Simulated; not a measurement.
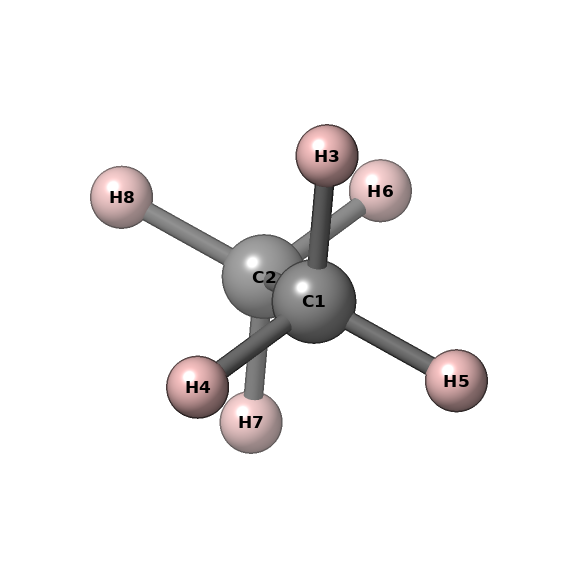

C2 lies behind C1. The molecule seen a little off the C1–C2 bond, C1 in front. Atoms fade into the background with distance from the viewer. The computed structure is the end point of a PBE0-D4/def2-TZVP optimisation.

What is the torsion angle H3–C1–C2–H6? The sign is positive where the front bond must turn clockwise to cover the back bond.

60°, synclinal (gauche). The bonds about C1–C2 are staggered.

Cost: the PBE0-D4/def2-TZVP relaxation behind this (8 atoms in its input) took 1.9 s of wall time on 4 threads of Arm Neoverse V2. The host was shared, so the time is rough. The program was a development build.
